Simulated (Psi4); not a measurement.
## Run report: PH3, polarizability calculation

The run: polarizability calculation of PH3, SMILES P. Method and program: PBE/6-311+G**, RKS (Psi4 1.11).

The geometry comes from this level: PBE0-D4/def2-TZVP.

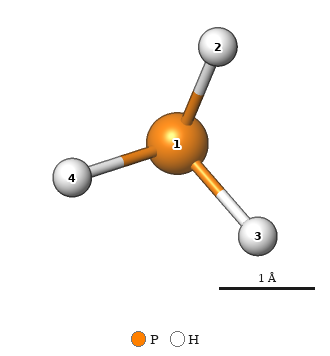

The structure (ball-and-stick view, seen on its broad side; atoms are numbered from 1 in the order of the input).

## The input (h3p.py)
```python
import psi4

psi4.set_memory('1600 MB')
psi4.set_num_threads(1)
psi4.set_output_file('h3p.out', False)

m = psi4.geometry("""
0 1
P      0.346000    -0.326500    -0.332800
H      0.630900    -0.034000     1.027000
H     -1.005500    -0.663000    -0.057200
H      0.028700     1.023500    -0.636900
symmetry c1
""")

psi4.set_options({
    'basis': '6-311+G**',
    'puream': True,
    'scf_type': 'pk',
    'dft_radial_points': 250,
    'dft_spherical_points': 1202,
})

e, wfn = psi4.properties('pbe', properties=['dipole_polarizabilities'], return_wfn=True)
print('E =', round(e, 9))
```

Run as:
```bash
python h3p.py
```

## Output
```
Psi4 1.11 release

   => Loading Basis Set <=

    Name: 6-311+G**
    Role: ORBITAL
    Keyword: BASIS

         ---------------------------------------------------------
                                   SCF
                              RKS Reference
                        1 Threads,   1525 MiB Core
         ---------------------------------------------------------

  ==> Geometry <==

    Molecular point group: c1
    Full point group: C1

    Geometry (in Angstrom), charge = 0, multiplicity = 1:

       Center              X                  Y                   Z               Mass
    ------------   -----------------  -----------------  -----------------  -----------------
         P            0.041024776755    -0.038715484097    -0.039465485435    30.973761998420
         H            0.325924776755     0.253784515903     1.320334514565     1.007825032230
         H           -1.310475223245    -0.375215484097     0.236134514565     1.007825032230
         H           -0.276275223245     1.311284515903    -0.343565485435     1.007825032230

  Running in c1 symmetry.

  Rotational constants: A =      4.44589  B =      4.44523  C =      3.93621 [cm^-1]
  Rotational constants: A = 133284.46638  B = 133264.53538  C = 118004.66813 [MHz]
  Nuclear repulsion =   17.542621841641523

  Charge       = 0
  Multiplicity = 1
  Electrons    = 18
  Nalpha       = 9
  Nbeta        = 9

  ==> Algorithm <==

  SCF Algorithm Type is PK.
  DIIS enabled.
  MOM disabled.
  Fractional occupation disabled.
  Guess Type is SAD.
  Energy threshold   = 1.00e-06
  Density threshold  = 1.00e-06
  Integral threshold = 1.00e-12

  ==> Primary Basis <==

  Basis Set: 6-311+G**
    Blend: 6-311+G**
    Number of shells: 26
    Number of basis functions: 48
    Number of Cartesian functions: 49
    Spherical Harmonics?: true
    Max angular momentum: 2

  ==> DFT Potential <==

   => LibXC <=

    Version 7.1.2

   => Composite Functional: PBE <=

    PBE GGA Exchange-Correlation Functional

    Deriv               =              1
    GGA                 =           TRUE
    Meta                =          FALSE

    Exchange Hybrid     =          FALSE
    MP2 Hybrid          =          FALSE

   => Exchange Functionals <=

    1.0000     XC_GGA_X_PBE

   => Correlation Functionals <=

    1.0000     XC_GGA_C_PBE

   => LibXC Density Thresholds  <==

    XC_GGA_C_PBE:  1.00E-12
    XC_GGA_X_PBE:  1.00E-15

   => Molecular Quadrature <=

    Radial Scheme          =       TREUTLER
    Pruning Scheme         =           NONE
    Nuclear Scheme         =       TREUTLER

    Blocking Scheme        =         OCTREE
    BS radius alpha        =              1
    Pruning alpha          =              1
    Radial Points          =            250
    Spherical Points       =           1202
    Total Points           =        1160655
    Total Blocks           =           7610
    Max Points             =            256
    Max Functions          =             48
    Weights Tolerance      =       1.00E-15

  ==> Integral Setup <==

  Using in-core PK algorithm.
   Calculation information:
      Number of atoms:                   4
      Number of AO shells:              26
      Number of primitives:             43
      Number of atomic orbitals:        49
      Number of basis functions:        48

      Integral cutoff                 1.00e-12
      Number of threads:                 1

  Performing in-core PK
  Using 1384152 doubles for integral storage.
  We computed 61776 shell quartets total.
  Whereas there are 61776 unique shell quartets.

  ==> DiskJK: Disk-Based J/K Matrices <==

    J tasked:                  Yes
    K tasked:                   No
    wK tasked:                  No
    Memory [MiB]:               40
    Schwarz Cutoff:          1E-12

  Cached 50.0% of DFT collocation blocks in 0.682 [GiB].

  Minimum eigenvalue in the overlap matrix is 9.5991670070E-03.
  Reciprocal condition number of the overlap matrix is 1.7561291880E-03.
    Using symmetric orthogonalization.

  ==> Pre-Iterations <==

  SCF Guess: Superposition of Atomic Densities via on-the-fly atomic UHF (no occupation information).

   -------------------------
    Irrep   Nso     Nmo
   -------------------------
     A         48      48
   -------------------------
    Total      48      48
   -------------------------

  ==> Iterations <==

                        Total Energy        Delta E     RMS |[F,P]|

   @RKS iter SAD:  -342.72593172337992   -3.42726e+02   0.00000e+00
   @RKS iter   1:  -342.89726882980528   -1.71337e-01   1.01165e-02 DIIS/ADIIS
   @RKS iter   2:  -342.89061611889906    6.65271e-03   9.49190e-03 DIIS/ADIIS
   @RKS iter   3:  -342.97757277449182   -8.69567e-02   1.07026e-03 DIIS/ADIIS
   @RKS iter   4:  -342.97954497273986   -1.97220e-03   1.81543e-04 DIIS/ADIIS
   @RKS iter   5:  -342.97959816895997   -5.31962e-05   3.50475e-05 DIIS
   @RKS iter   6:  -342.97960003925965   -1.87030e-06   1.84205e-06 DIIS
   @RKS iter   7:  -342.97960004510156   -5.84191e-09   1.21910e-07 DIIS
  Energy and wave function converged.

  ==> Post-Iterations <==

   Electrons on quadrature grid:
      Ntotal   =   17.9999999987 ; deviation = -1.281e-09

    Orbital Energies [Eh]
    ---------------------

    Doubly Occupied:

       1A    -76.285969     2A     -6.301728     3A     -4.518199
       4A     -4.518199     5A     -4.513398     6A     -0.591007
       7A     -0.348516     8A     -0.348484     9A     -0.245239

    Virtual:

      10A     -0.017684    11A     -0.003344    12A     -0.003320
      13A      0.034111    14A      0.034114    15A      0.040770
      16A      0.137715    17A      0.254483    18A      0.254491
      19A      0.271521    20A      0.312043    21A      0.312058
      22A      0.424310    23A      0.532146    24A      0.532164
      25A      0.556338    26A      0.611421    27A      0.844370
      28A      0.844406    29A      1.247948    30A      1.282830
      31A      1.282874    32A      1.389400    33A      1.406652
      34A      1.406679    35A      1.605384    36A      1.605390
      37A      1.681398    38A      1.926417    39A      2.070684
      40A      2.070803    41A      2.472918    42A      2.472977
      43A      2.593904    44A      6.900930    45A     13.679896
      46A     13.682683    47A     13.682707    48A    162.447494

    Final Occupation by Irrep:
              A
    DOCC [     9 ]
    NA   [     9 ]
    NB   [     9 ]

  @RKS Final Energy:  -342.97960004510156

   => Energetics <=

    Nuclear Repulsion Energy =             17.5426218416415232
    One-Electron Energy =                -508.5973271032037246
    Two-Electron Energy =                 172.2243472837288323
    DFT Exchange-Correlation Energy =     -24.1492420672681618
    Empirical Dispersion Energy =           0.0000000000000000
    VV10 Nonlocal Energy =                  0.0000000000000000
    Total Energy =                       -342.9796000451015630

Computation Completed

Properties will be evaluated at   0.000000,   0.000000,   0.000000 [a0]

Properties computed using the PBE density matrix

 Multipole Moments:

 ------------------------------------------------------------------------------------
     Multipole            Electronic (a.u.)      Nuclear  (a.u.)        Total (a.u.)
 ------------------------------------------------------------------------------------

 L = 1.  Multiply by 2.5417464519 to convert [e a0] to [Debye]
 Dipole X            :          0.9994629           -1.2197313           -0.2202684
 Dipole Y            :         -0.9431639            1.1510724            0.2079086
 Dipole Z            :         -0.9615627            1.1733711            0.2118084
 Magnitude           :                                                    0.3696038

 ------------------------------------------------------------------------------------

         ---------------------------------------------------------
                       CPSCF Linear Response Solver
         ---------------------------------------------------------

   ==> Requested Responses <==

    Dipole polarizabilities

   ==> Coupled-Perturbed RKS Solver <==

    Maxiter             =         100
    Convergence         =   1.000E-06
    Number of equations =           3
   -----------------------------------------------------
     Iter   Residual RMS      Max RMS  Remain  Time [s]
   -----------------------------------------------------
    Guess      2.909e+00    2.912e+00       3         3
        1      8.044e-01    8.085e-01       3         7
        2      2.122e-01    2.168e-01       3        11
        3      4.243e-02    4.272e-02       3        14
        4      1.175e-02    1.196e-02       3        18
        5      2.023e-03    2.083e-03       3        22
        6      2.126e-04    2.173e-04       3        25
        7      2.536e-05    2.568e-05       3        29
        8      2.966e-06    2.991e-06       3        33
        9      2.869e-07    2.937e-07       0        37
   -----------------------------------------------------

    Solver has converged.

   ==> Response Properties <==

    => Dipole polarizabilities <=

              X          Y          Z
    ----- ---------- ---------- ----------
      X     24.89554    0.12726    0.12756
      Y      0.12725   24.91092   -0.12215
      Z      0.12756   -0.12215   24.90751

	total time  =         53 seconds =       0.88 minutes
```

## Standard output
```
E = -342.979600045
```

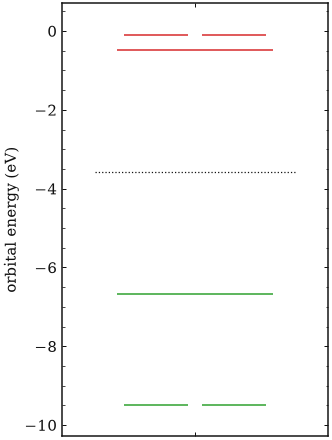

Orbital energies near the frontier; the dotted line parts filled from empty levels, and levels within 0.02 eV of each other stand side by side. Highest filled −6.67 eV, lowest empty −0.48 eV, 6.19 eV apart.

## Key numbers

| quantity | value |
| --- | --- |
| outcome | converged |
| total energy | −342.979600 hartree |
| basis functions | 48 |
| HOMO | −6.67 eV |
| LUMO | −0.48 eV |
| dipole moment | 0.94 D |
| hardware | 1 thread of Intel Xeon (Sapphire Rapids), 16 GiB of memory available, shared host |
| wall time | 54 s |
| peak memory | 1 GiB |
